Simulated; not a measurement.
## CH5BO2: molecular dynamics

System: CH5BO2.
Method: RKS BHLYP/def2-SVP.

One setting was made poor on purpose. It belongs to a series of runs on one base structure; here: dynamics from the last frame of an earlier run. Figures and captions count atoms from 1; the log counts them from 0 in places.

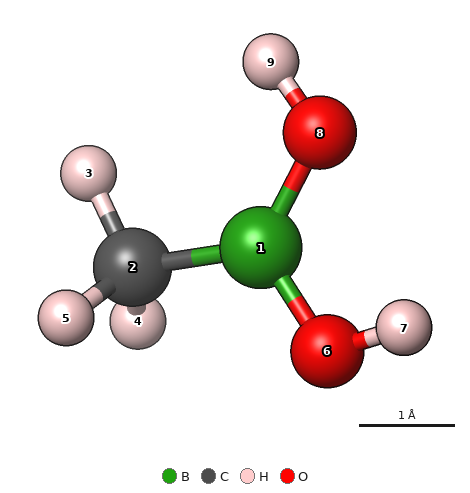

The structure as given in the input (ball-and-stick view, seen at a tilt; atoms are numbered from 1 in the order of the input).

Input
```yaml
crystal:
  periodic: [false, false, false]
  atoms:
    - { symbol: B, position_ang: [0.098885, -0.228376, 0.083064] }
    - { symbol: C, position_ang: [-0.034447, -0.01885, 1.610934] }
    - { symbol: H, position_ang: [-1.110313, -0.114354, 1.949221] }
    - { symbol: H, position_ang: [0.506938, -0.762182, 2.241907] }
    - { symbol: H, position_ang: [0.338605, 1.005627, 1.864159] }
    - { symbol: O, position_ang: [1.333206, -0.201409, -0.461273] }
    - { symbol: H, position_ang: [1.291026, -0.32716, -1.407789] }
    - { symbol: O, position_ang: [-0.927065, -0.549125, -0.778184] }
    - { symbol: H, position_ang: [-1.781045, -0.605659, -0.334043] }
basis:
  gaussian: { orbitals: def2-SVP }
hamiltonian:
  xc: { name: BHLYP }
md:
  timestep: 4.0
  n_steps: 40
  ensemble: nvt_langevin
  temperature: 300.0
  initial_velocities: maxwell_boltzmann
  seed: 964626
  friction: 0.02
```

Run as:
```bash
dft run input.yaml --threads 1 --pin off --max-ram 2048MiB --backend cpu --events-out ev --progress --plain --runs-dir out
```

What the program printed
```
Engine: dft, aarch64-unknown-linux-gnu
Functional definition: BHLYP
  parameter a = 0.5
  exchange = (1 - a)*b88_x + a*exact_x
  correlation = lyp_c
884 factors; integrals over basis functions are off by at most 3.7e-4 eV
mean field evaluation 1: about -5878.2979 eV, gradient 5.8e1 eV
mean field evaluation 2: about -5879.1539 eV, gradient 5.6e1 eV
mean field evaluation 4: about -5884.6469 eV, gradient 1.4e0 eV
mean field evaluation 8: about -5884.6508 eV, gradient 1.9e-2 eV
mean field -5884.65077912 eV, -216.2569273732 hartree, gradient 1.3e-5 eV, S^2 0.000000; 0 other end points of the search recorded, 0 dependent functions left out
the calculation of the forces begins
reference -5884.65091562 eV, -216.2569323893 hartree; 16, 16 occupied and 65, 65 virtual orbitals, 884 factors
md step     0: t =     0.00 fs  T =   266.7 K  F+E_penalty+E_count = -5884.65077912 eV  E_kin = 0.310224 eV  (23 SCF iters)
these checks for a lower state are left out or cut short: starts, cluster_reference, orbital_swaps, neighbouring_geometries, increment
884 factors; integrals over basis functions are off by at most 4.5e-4 eV
mean field evaluation 16: about -5883.6134 eV, gradient 3.3e-1 eV
mean field -5883.61351046 eV, -216.2188084528 hartree, gradient 7.3e-6 eV, S^2 0.000000; 0 other end points of the search recorded, 0 dependent functions left out
[... from here on the field's lines of each further geometry are left out, up to the last ...]
md step     1: t =     4.00 fs  T =  1826.1 K  F+E_penalty+E_count = -5883.61351046 eV  E_kin = 2.124421 eV  (28 SCF iters)
md step     2: t =     8.00 fs  T =  6592.0 K  F+E_penalty+E_count = -5878.11009421 eV  E_kin = 7.668754 eV  (31 SCF iters)
md step     3: t =    12.00 fs  T = 275348.6 K  F+E_penalty+E_count = -5854.11719866 eV  E_kin = 320.324068 eV  (42 SCF iters)
md step     4: t =    16.00 fs  T = 971318.1 K  F+E_penalty+E_count = -5860.26071939 eV  E_kin = 1129.973211 eV  (89 SCF iters)
md step     5: t =    20.00 fs  T = 1361338.7 K  F+E_penalty+E_count = -5834.70085511 eV  E_kin = 1583.699727 eV  (117 SCF iters)
md step     6: t =    24.00 fs  T = 2568426.7 K  F+E_penalty+E_count = -5845.02480631 eV  E_kin = 2987.953507 eV  (1001 SCF iters)
md step     7: t =    28.00 fs  T = 2182391.6 K  F+E_penalty+E_count = -5840.70530600 eV  E_kin = 2538.863381 eV  (558 SCF iters)
md step     8: t =    32.00 fs  T = 1856024.0 K  F+E_penalty+E_count = -5838.45270779 eV  E_kin = 2159.186888 eV  (482 SCF iters)
md step     9: t =    36.00 fs  T = 1578871.0 K  F+E_penalty+E_count = -5836.87273138 eV  E_kin = 1836.763717 eV  (640 SCF iters)
md step    10: t =    40.00 fs  T = 1346874.3 K  F+E_penalty+E_count = -5836.87800485 eV  E_kin = 1566.872750 eV  (432 SCF iters)
md step    11: t =    44.00 fs  T = 1146983.3 K  F+E_penalty+E_count = -5837.47900286 eV  E_kin = 1334.331519 eV  (466 SCF iters)
md step    12: t =    48.00 fs  T = 975983.5 K  F+E_penalty+E_count = -5837.67293737 eV  E_kin = 1135.400603 eV  (595 SCF iters)
md step    13: t =    52.00 fs  T = 834942.7 K  F+E_penalty+E_count = -5837.59368050 eV  E_kin = 971.322279 eV  (799 SCF iters)
md step    14: t =    56.00 fs  T = 711127.7 K  F+E_penalty+E_count = -5838.79220410 eV  E_kin = 827.283341 eV  (611 SCF iters)
md step    15: t =    60.00 fs  T = 603467.5 K  F+E_penalty+E_count = -5838.44391857 eV  E_kin = 702.037851 eV  (422 SCF iters)
md step    16: t =    64.00 fs  T = 510945.0 K  F+E_penalty+E_count = -5837.43186923 eV  E_kin = 594.402773 eV  (516 SCF iters)
md step    17: t =    68.00 fs  T = 435869.1 K  F+E_penalty+E_count = -5837.92029479 eV  E_kin = 507.063932 eV  (356 SCF iters)
md step    18: t =    72.00 fs  T = 371183.1 K  F+E_penalty+E_count = -5839.50185974 eV  E_kin = 431.812089 eV  (700 SCF iters)
md step    19: t =    76.00 fs  T = 317032.6 K  F+E_penalty+E_count = -5838.20179977 eV  E_kin = 368.816718 eV  (660 SCF iters)
md step    20: t =    80.00 fs  T = 268896.7 K  F+E_penalty+E_count = -5839.43322791 eV  E_kin = 312.818266 eV  (625 SCF iters)
md step    21: t =    84.00 fs  T = 232367.4 K  F+E_penalty+E_count = -5838.56349463 eV  E_kin = 270.322258 eV  (745 SCF iters)
md step    22: t =    88.00 fs  T = 202376.3 K  F+E_penalty+E_count = -5833.19751501 eV  E_kin = 235.432483 eV  (888 SCF iters)
md step    23: t =    92.00 fs  T = 173104.3 K  F+E_penalty+E_count = -5831.98706663 eV  E_kin = 201.379161 eV  (904 SCF iters)
md step    24: t =    96.00 fs  T = 147301.5 K  F+E_penalty+E_count = -5832.03419892 eV  E_kin = 171.361730 eV  (1003 SCF iters)
md step    25: t =   100.00 fs  T = 125946.8 K  F+E_penalty+E_count = -5832.06602757 eV  E_kin = 146.518934 eV  (742 SCF iters)
md step    26: t =   104.00 fs  T = 109263.0 K  F+E_penalty+E_count = -5832.12647637 eV  E_kin = 127.109987 eV  (754 SCF iters)
md step    27: t =   108.00 fs  T = 92716.0 K  F+E_penalty+E_count = -5832.24099081 eV  E_kin = 107.860180 eV  (456 SCF iters)
md step    28: t =   112.00 fs  T = 79658.8 K  F+E_penalty+E_count = -5832.43066331 eV  E_kin = 92.670228 eV  (399 SCF iters)
md step    29: t =   116.00 fs  T = 67742.4 K  F+E_penalty+E_count = -5832.78024127 eV  E_kin = 78.807449 eV  (712 SCF iters)
md step    30: t =   120.00 fs  T = 57913.2 K  F+E_penalty+E_count = -5833.51061364 eV  E_kin = 67.372787 eV  (497 SCF iters)
md step    31: t =   124.00 fs  T = 50853.8 K  F+E_penalty+E_count = -5835.46938956 eV  E_kin = 59.160235 eV  (477 SCF iters)
md step    32: t =   128.00 fs  T = 41464.8 K  F+E_penalty+E_count = -5837.78942285 eV  E_kin = 48.237628 eV  (730 SCF iters)
md step    33: t =   132.00 fs  T = 36072.8 K  F+E_penalty+E_count = -5836.40748951 eV  E_kin = 41.964955 eV  (394 SCF iters)
md step    34: t =   136.00 fs  T = 29530.2 K  F+E_penalty+E_count = -5835.67628541 eV  E_kin = 34.353663 eV  (576 SCF iters)
md step    35: t =   140.00 fs  T = 26553.4 K  F+E_penalty+E_count = -5837.10503392 eV  E_kin = 30.890576 eV  (450 SCF iters)
md step    36: t =   144.00 fs  T = 25165.4 K  F+E_penalty+E_count = -5836.86131800 eV  E_kin = 29.275872 eV  (634 SCF iters)
md step    37: t =   148.00 fs  T = 32401.4 K  F+E_penalty+E_count = -5832.36609083 eV  E_kin = 37.693824 eV  (1026 SCF iters)
md step    38: t =   152.00 fs  T = 26036.5 K  F+E_penalty+E_count = -5830.74395379 eV  E_kin = 30.289295 eV  (988 SCF iters)
md step    39: t =   156.00 fs  T = 22958.4 K  F+E_penalty+E_count = -5831.46345958 eV  E_kin = 26.708379 eV  (777 SCF iters)
the calculation of the forces begins
reference -5831.03115228 eV, -214.2864424316 hartree; 16, 16 occupied and 65, 65 virtual orbitals, 845 factors
845 factors; integrals over basis functions are off by at most 6.1e-4 eV
mean field evaluation 2208: about -5830.4435 eV, gradient 7.6e0 eV
mean field evaluation 2240: about -5831.0302 eV, gradient 8.0e-2 eV
mean field evaluation 2272: about -5831.0305 eV, gradient 9.0e-4 eV
mean field evaluation 2304: about -5772.4429 eV, gradient 7.1e1 eV
mean field evaluation 2336: about -5831.0305 eV, gradient 3.3e-4 eV
mean field evaluation 2368: about -5831.0310 eV, gradient 3.1e-3 eV
mean field -5831.03049924 eV, -214.2864184325 hartree, gradient 1.5e-10 eV, S^2 0.000000; 7 other end points of the search recorded, 0 dependent functions left out
the calculation of the forces begins
reference -5831.03118647 eV, -214.2864436878 hartree; 16, 16 occupied and 65, 65 virtual orbitals, 845 factors
md step    40: t =   160.00 fs  T = 20121.3 K  F+E_penalty+E_count = -5831.03049924 eV  E_kin = 23.407859 eV  (1783 SCF iters)
```

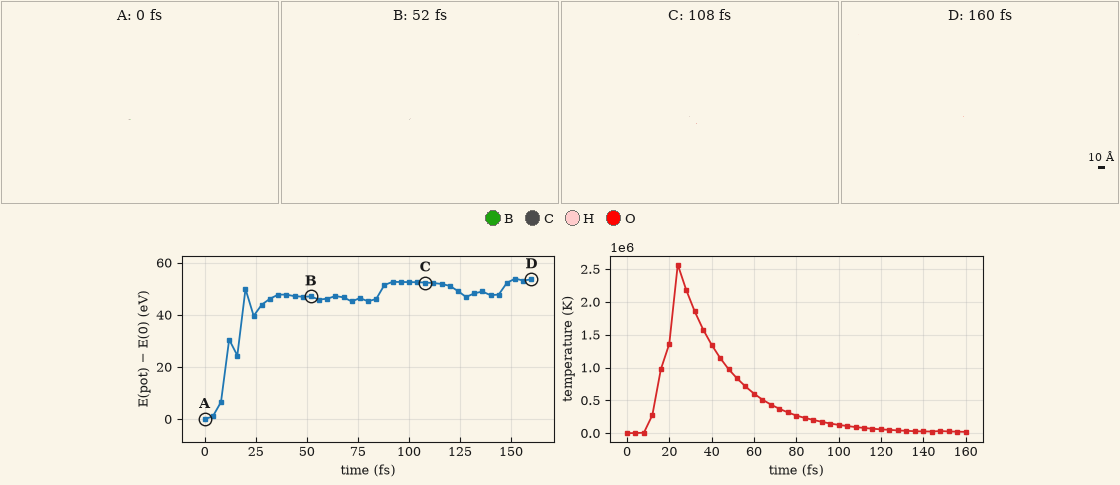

Frames of the molecular dynamics (ball-and-stick, seen at a tilt) above the curves, on which the letters mark them. The trajectory kept here has 41 frames over 160 fs. The temperature starts at 267 K, ranges from 267 to 2568427 K and averages 88974 K over the second half. The potential energy ends 53.620 eV above its first value. After an unweighted best fit of the last frame on the first, the root-mean-square displacement is 129.04 Å, and H9 has moved furthest (303.37 Å).

```
Total energy: -5831.03118647 eV, -214.2864436878 hartree
Atom 0 at     1.230120     0.165048     0.965082 Å, force     0.531633    -2.560134     1.382049 eV/Å
Atom 1 at     1.530787    -1.273816     1.752408 Å, force    -0.540240     2.578853    -1.418901 eV/Å
Atom 2 at   -13.386053    -1.395813     5.588618 Å, force     0.002661    -0.000010    -0.001647 eV/Å
Atom 3 at    15.627640    -1.585229   -12.455478 Å, force    -0.002653     0.000028     0.001634 eV/Å
Atom 4 at    -0.597349     3.928890    -7.068563 Å, force     0.008584    -0.018737     0.036930 eV/Å
Atom 5 at     0.968925    -1.325175    13.307050 Å, force     0.000010    -0.000003    -0.000076 eV/Å
Atom 6 at   -24.987396    27.056724  -228.217884 Å, force    -0.000003    -0.000000     0.000013 eV/Å
Atom 7 at     9.316282     0.240253   -17.301294 Å, force     0.000006     0.000002     0.000011 eV/Å
Atom 8 at  -157.321239   -10.155709   275.100339 Å, force     0.000003     0.000001    -0.000013 eV/Å
Dipole moment:    -0.024255    -0.023444    -0.061185 e Å
```

Trajectory as extended XYZ (Å, eV, eV/Å), 11 of the 41 frames kept, from step=0 to step=40
```
9
Properties=species:S:1:pos:R:3:forces:R:3 step=0 time_fs=0.0 energy=-5884.65078 temperature=266.7
B     0.0989   -0.2284    0.0831    0.0543  -1.0152  -0.8816
C    -0.0344   -0.0188    1.6109   -1.2033   0.2893   1.5018
H    -1.1103   -0.1144    1.9492    1.0237   0.3778  -0.2757
H     0.5069   -0.7622    2.2419   -0.0090   0.5303  -0.6688
H     0.3386    1.0056    1.8642   -0.2852  -0.7866   0.0199
O     1.3332   -0.2014   -0.4613    0.1112   0.2906  -0.2073
H     1.2910   -0.3272   -1.4078    0.0957  -0.0538  -0.0014
O    -0.9271   -0.5491   -0.7782   -0.3016   0.3255   0.8709
H    -1.7810   -0.6057   -0.3340    0.5143   0.0421  -0.3577
9
Properties=species:S:1:pos:R:3:forces:R:3 step=4 time_fs=16.0 energy=-5860.26072 temperature=971318.1
B     0.1219   -0.3298    0.0136    2.6572  -0.3823   2.9022
C     0.0923   -0.0705    1.4744    5.4598   1.4217   3.4597
H    -4.3767   -0.3998    2.7446    0.0093  -0.0011  -0.0164
H     1.3064   -1.7517    3.0159   -1.3197   1.1887  -0.8227
H     0.0385    1.8358    2.3611    0.0930  -2.9561  -1.3070
O     1.5043   -0.3164    0.6156   -7.3497   1.0712  -1.6423
H    -0.8849    2.2381  -19.5548   -0.0010  -0.0008   0.0068
O    -0.9421   -0.5225   -0.7194   -0.2345  -0.6704  -2.1812
H    -1.7350   -0.6740   -0.1821    0.6856   0.3292  -0.3991
9
Properties=species:S:1:pos:R:3:forces:R:3 step=8 time_fs=32.0 energy=-5838.45271 temperature=1856024.0
B     0.2069   -0.3267   -0.0931    0.8213   0.2830   2.4911
C     0.8264   -0.2003    1.6166    2.6633  -2.3215  -2.6837
H    -7.0724   -0.7708    3.5109    0.0560   0.0260  -0.0055
H     2.0042   -0.8660    1.3237   -3.3639   2.0041   0.9348
H    -0.2968    2.5618    2.9445    0.0256  -0.1649  -0.0760
O     1.5200   -0.7641    4.3688   -0.1956   0.1735  -0.6829
H    -8.0261    9.8975  -80.4210    0.0000   0.0000   0.0002
O     1.3356   -0.3475   -4.5795   -0.0066  -0.0002   0.0222
H   -36.8962   -2.8500   62.3884    0.0000   0.0000  -0.0002
9
Properties=species:S:1:pos:R:3:forces:R:3 step=12 time_fs=48.0 energy=-5837.67294 temperature=975983.5
B     0.5688   -0.2722    0.1517    0.7314   1.5930  -1.5317
C     1.5501   -0.4577    1.3630   -2.1643   0.2345  -2.4005
H    -9.0144   -0.9050    4.1038    0.0400   0.0159  -0.0041
H    -0.0384    0.3723   -1.3798    1.4152  -1.7934   3.9658
H    -0.6037    2.4719    3.2722   -0.0226  -0.0501  -0.0252
O     1.3839   -0.9671    7.1576    0.0003   0.0002  -0.0046
H   -13.2731   15.1836 -124.3384    0.0000   0.0000   0.0001
O     3.6923   -0.1133   -8.3636   -0.0001   0.0000   0.0002
H   -72.7350   -4.9846  125.6580    0.0000   0.0000  -0.0001
9
Properties=species:S:1:pos:R:3:forces:R:3 step=16 time_fs=64.0 energy=-5837.43187 temperature=510945.0
B     0.8436   -0.0337    0.0790    1.4049  -1.8058   2.9992
C     1.9520   -0.7297    0.9509   -3.5867   1.3255  -0.9436
H   -10.3301   -0.9661    4.3288    0.0334   0.0114  -0.0030
H     0.2840   -0.6327    1.5602    2.1733   0.4921  -2.0402
H    -0.8425    2.2965    3.4896   -0.0249  -0.0232  -0.0121
O     1.2443   -1.0446    9.1327    0.0000   0.0000  -0.0003
H   -16.8132   19.0936 -156.1805    0.0000   0.0000   0.0000
O     5.3959    0.0269  -11.1070    0.0000   0.0000   0.0001
H   -98.8326   -6.2691  171.5875    0.0000   0.0000   0.0000
9
Properties=species:S:1:pos:R:3:forces:R:3 step=20 time_fs=80.0 energy=-5839.43323 temperature=268896.7
B     1.0429   -0.0255    0.2128   -0.4112   0.5496  -0.1748
C     2.0272   -0.8504    0.6822    3.7677  -1.1668   1.7996
H   -11.1709   -1.1889    4.3992    0.0303   0.0101  -0.0029
H     3.1166   -0.9936    1.2035   -3.3657   0.6262  -1.6104
H    -1.1807    2.1632    3.4463   -0.0210  -0.0191  -0.0113
O     1.1256   -1.0905   10.5476    0.0000   0.0000  -0.0001
H   -19.3066   21.8111 -179.2079    0.0000   0.0000   0.0000
O     6.6193    0.1734  -13.0652    0.0000   0.0000   0.0000
H  -117.8673   -7.4148  204.7443    0.0000   0.0000   0.0000
9
Properties=species:S:1:pos:R:3:forces:R:3 step=24 time_fs=96.0 energy=-5832.03420 temperature=147301.5
B     1.1456    0.0035    0.2398   -0.3859   0.3246   0.2467
C     1.9610   -1.0415    0.8809    0.1248  -0.1442   0.0467
H   -11.8466   -1.3715    4.5202    0.0083   0.0001  -0.0033
H     6.7842   -1.1466   -3.0244   -0.0084  -0.0001   0.0033
H    -1.6200    1.9620    3.1789    0.2613  -0.1804  -0.2933
O     1.0545   -1.1211   11.5602    0.0000   0.0000  -0.0001
H   -21.1542   23.8388 -195.8916    0.0000   0.0000   0.0000
O     7.4916    0.3217  -14.4873    0.0000   0.0000   0.0000
H  -131.4772   -8.3082  228.8818    0.0000   0.0000   0.0000
9
Properties=species:S:1:pos:R:3:forces:R:3 step=28 time_fs=112.0 energy=-5832.43066 temperature=79658.8
B     1.2841    0.0787    0.3016   -0.3647  -0.4025   0.9873
C     1.7935   -1.1135    1.0634   -0.2628   0.7239  -0.5256
H   -12.3310   -1.4913    4.6350    0.0051   0.0000  -0.0025
H    10.2605   -1.5084   -6.4111   -0.0051   0.0000   0.0025
H    -1.5236    1.6051    2.2591    0.6276  -0.3214  -0.4617
O     1.0209   -1.1891   12.2936    0.0000   0.0000  -0.0001
H   -22.5066   25.0877 -208.1927    0.0000   0.0000   0.0000
O     8.1590    0.3554  -15.5201    0.0000   0.0000   0.0000
H  -141.3967   -9.0225  246.5184    0.0000   0.0000   0.0000
9
Properties=species:S:1:pos:R:3:forces:R:3 step=32 time_fs=128.0 energy=-5837.78942 temperature=41464.8
B     1.2692    0.1530    0.4695   10.1666  -6.2833   0.6589
C     1.5662   -1.0518    1.2231    0.7311   0.9952  -0.9929
H   -12.7502   -1.7155    4.8464    0.0038   0.0000  -0.0020
H    12.7572   -1.8918   -8.9427   -0.0038   0.0000   0.0020
H     0.3836    0.4747    0.5743  -10.8977   5.2880   0.3341
O     1.0048   -1.2216   12.8051    0.0000   0.0000  -0.0001
H   -23.5234   26.1689 -217.1317    0.0000   0.0000   0.0000
O     8.6917    0.3144  -16.3153    0.0000   0.0000   0.0000
H  -148.4441   -9.5328  259.2476    0.0000   0.0000   0.0000
9
Properties=species:S:1:pos:R:3:forces:R:3 step=36 time_fs=144.0 energy=-5836.86132 temperature=25165.4
B     1.2390    0.2231    0.5263    9.0172 -12.2725  17.5112
C     1.4712   -1.0796    1.4352   -0.3043   3.7061  -2.1187
H   -13.0734   -1.6020    5.2662    0.0030   0.0000  -0.0018
H    14.4579   -1.8319  -10.9392   -0.0030   0.0000   0.0018
H     0.8343    0.5677   -0.1640   -8.7129   8.5664 -15.3924
O     0.9498   -1.2547   13.1449    0.0000   0.0000  -0.0001
H   -24.3959   26.7491 -223.4712    0.0000   0.0000   0.0000
O     9.0985    0.2731  -16.9050    0.0000   0.0000   0.0000
H  -153.6170   -9.8450  268.3817    0.0000   0.0000   0.0000
9
Properties=species:S:1:pos:R:3:forces:R:3 step=40 time_fs=160.0 energy=-5831.03050 temperature=20121.3
B     1.2301    0.1650    0.9651    0.5316  -2.5601   1.3820
C     1.5308   -1.2738    1.7524   -0.5402   2.5789  -1.4189
H   -13.3861   -1.3958    5.5886    0.0027   0.0000  -0.0016
H    15.6276   -1.5852  -12.4555   -0.0027   0.0000   0.0016
H    -0.5973    3.9289   -7.0686    0.0086  -0.0187   0.0369
O     0.9689   -1.3252   13.3070    0.0000   0.0000  -0.0001
H   -24.9874   27.0567 -228.2179    0.0000   0.0000   0.0000
O     9.3163    0.2403  -17.3013    0.0000   0.0000   0.0000
H  -157.3212  -10.1557  275.1003    0.0000   0.0000   0.0000
```

Results in brief

| quantity | value |
| --- | --- |
| outcome | finished |
| mean temperature over the second half | 88974 K |
| trajectory | 40 steps, 160 fs |
| ensemble | nvt_langevin |
| temperature in the input | 300.0 K |
| time step | 4.0 fs |
| potential energy (last step) | −5831.0312 eV |
| mean-field energy (last step) | −5831.0312 eV |
| largest force (length of the vector) (last step) | 2.993 eV/Å |
| hardware | 1 thread of Arm Neoverse V1, 24 GiB of memory available, shared host |
| wall time | 14 min |
| peak memory | 0.18 GiB |

Remarks

A deliberately poor setting: time step. So short a trajectory is not equilibrated. The logged temperature at the start can lie below the typed one, since it is counted over all degrees of freedom. The mean temperature stays far from the 300 K of the thermostat over the second half: the run isn't equilibrated. The integration failed: the conserved energy drifts or the temperature runs away, so the later frames and the averages aren't results; the time step is too long for this system.
